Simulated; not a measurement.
# CO: energy of protonation at one site in Python

A script is to give the energy of protonation at one site; the system is CO.

All numbers are computed with the Python package of the program. Level of theory: r2SCAN/6-31G*.

## Step 1: Starting point

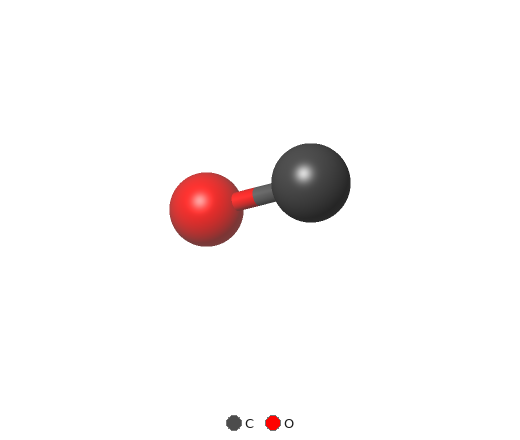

The starting structure, viewed from a chosen angle; carbon dark grey, oxygen red.

Input file co.xyz:

```xyz
2

C     0.00000    0.00000    0.00000
O     0.00000    0.00000    1.31000
```

## Step 2: The script

Input file pa.py:

```python
import logging
import sys

import dft as az
import numpy as np

logging.basicConfig(stream=sys.stdout, format='%(name)s: %(message)s')
log = logging.getLogger('dft_job')
log.setLevel(logging.INFO)

BASIS_SET = '6-31G*'
FUNCTIONAL = 'r2SCAN'
NET_CHARGE = 1
FORCE_TOL = 0.01


def main() -> None:
    co = az.Crystal.molecule_from_extxyz('co.xyz')

    model = (
        co.calculation()
        .basis(gaussian=BASIS_SET)
        .functional(FUNCTIONAL)
    )
    symbols = [site.symbol for site in co.cartesian_sites]
    start = np.array([site.position_ang for site in co.cartesian_sites], dtype=float)
    data = model.relax(force_tolerance=0.01, max_steps=100).run(threads=1, pin='off').report
    end = np.array(data['positions_ang'])

    away = sum((end[1] - end[j]) / np.linalg.norm(end[1] - end[j]) for j in [0]) + np.array([0.15, 0.1, -0.2])
    proton = end[1] + 1.0 * away / np.linalg.norm(away)
    acid = az.Crystal.molecule()
    for symbol, place in zip(symbols, end):
        acid = acid.atom(symbol, place.tolist())
    acid = acid.atom('H', proton.tolist())
    protonated = acid.calculation()
    protonated = protonated.basis(gaussian=BASIS_SET).functional(FUNCTIONAL)
    protonated = protonated.charge(NET_CHARGE).relax(force_tolerance=FORCE_TOL, max_steps=80)
    after = protonated.run(threads=1, pin='off').report
    xyz = np.array(after['positions_ang'])
    reach = np.linalg.norm(xyz[:-1] - xyz[-1], axis=1)
    log.info(f'base {data["free_energy_ev"]:.5f} eV, protonated {after["free_energy_ev"]:.5f} eV')
    log.info(f'the proton ends {reach.min():.3f} A from {symbols[reach.argmin()]}{reach.argmin()}')
    log.info(f'electronic proton affinity {23.060548 * (data["free_energy_ev"] - after["free_energy_ev"]):.1f} kcal/mol')


if __name__ == '__main__':
    main()
```

## Step 3: The run

Command:

```
> python pa.py
```

Output:

```text
dft_job: base -3081.60447 eV, protonated -3086.24800 eV
dft_job: the proton ends 1.002 A from O1
dft_job: electronic proton affinity 107.1 kcal/mol
```

It took 8 s on 1 thread of Arm Neoverse V1, shared host; peak memory 0.17 GiB.

## Step 4: What the script built

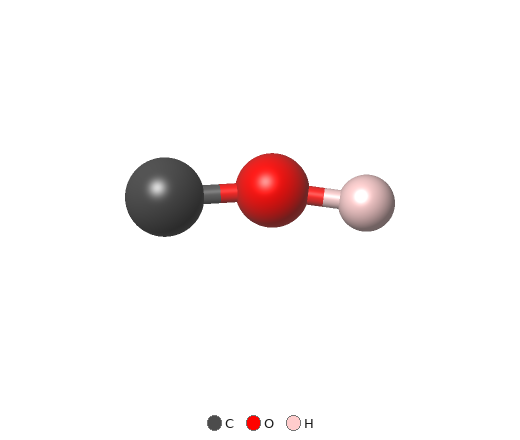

The system of run 2 as the script built it (3 atoms; carbon dark grey, oxygen red, hydrogen pink).

## Step 5: The engine's runs

The 2 runs, in the order started:

```tsv
run	system	relax.max_steps	energy (eV)	SCF cycles in all	CPU time (s)
1	CO	100	-3081.6045	55	2.6
2	CHO, charge +1	80	-3086.2480	71	4.9
```

Totals carry meaning only in balanced differences at one level of theory.

## Step 6: Path of the relaxation of run 1

Step by step:

```
step  E - E(step 1) (eV)  largest force component (eV/Å)
   1              0.0000                         11.5286
   2             -1.1598                          2.6302
   3             -1.1815                          1.6207
   4             -1.1918                          0.0056
```

Step 1 is the start.

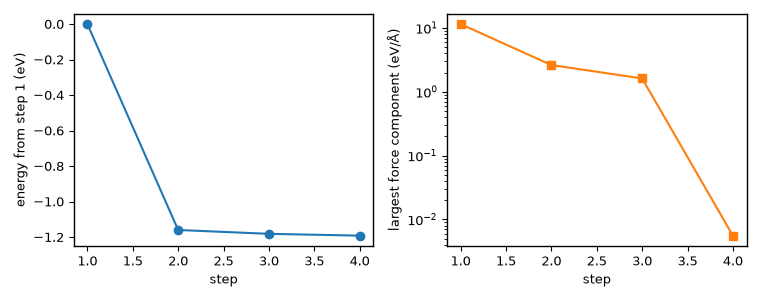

Energy and largest force along the relaxation.

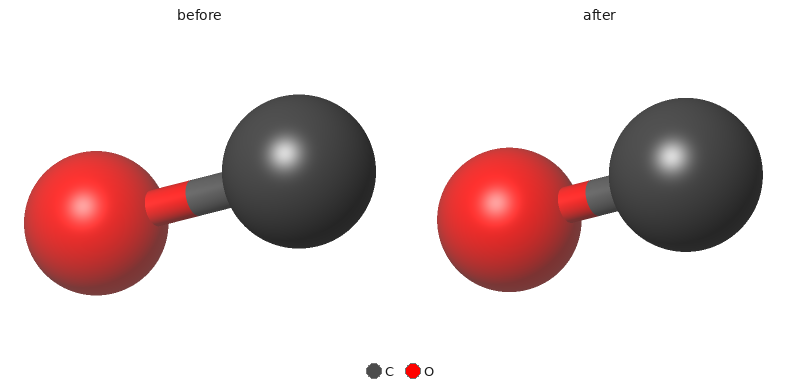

The structure before (left) and after (right) the relaxation, drawn at the same scale.

Before: Bond lengths: C1–O2 1.310 Å.

After: Bond lengths: C1–O2 1.140 Å.

## Step 7: How the relaxation of run 2 went

Step by step:

```csv
step,E - E(step 1) (eV),largest force component (eV/Å)
1,0.0000,3.0411
2,-0.0408,0.2346
3,-0.0413,0.0588
4,-0.0417,0.1496
5,-0.0453,0.0301
6,-0.0453,0.0007
```

Step 1 is the start.

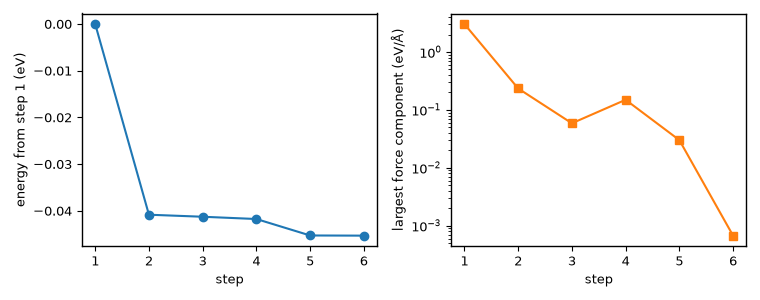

Energy and largest force along the relaxation.

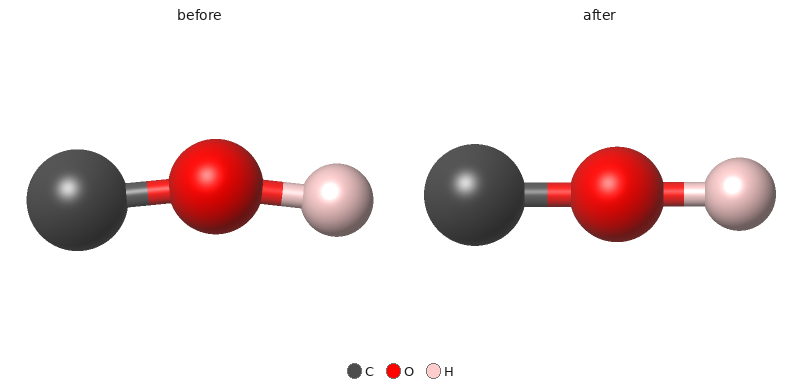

Before and after, at one scale.

Before: Bond lengths: C1–O2 1.140 Å, O2–H3 1.000 Å. Angles: C1–O2–H3 167.3°.

After: Bond lengths: C1–O2 1.167 Å, O2–H3 1.002 Å. Angles: C1–O2–H3 179.9°.

## Step 8: What came out

```
                             quantity           value
           electronic proton affinity  107.1 kcal/mol
                        runs compared               2
     moves of the relaxation of run 1               3
               energy gained in run 1        1.192 eV
last largest force component of run 1     0.0056 eV/Å
     moves of the relaxation of run 2               5
               energy gained in run 2        0.045 eV
last largest force component of run 2     0.0007 eV/Å
```

**Reading.** Run 1: After 3 moves the largest shift is 0.085 Å. Run 2: After 5 moves the largest shift is 0.078 Å, of atom 2 (O). What to keep in mind:
- The proton is put on one chosen atom, which needn't be the most basic site, so the molecule's proton affinity can be higher; the ends are stationary points, not checked by frequencies, and zero-point and thermal terms count only where printed.
- The spin state was assumed, and another may lie lower.
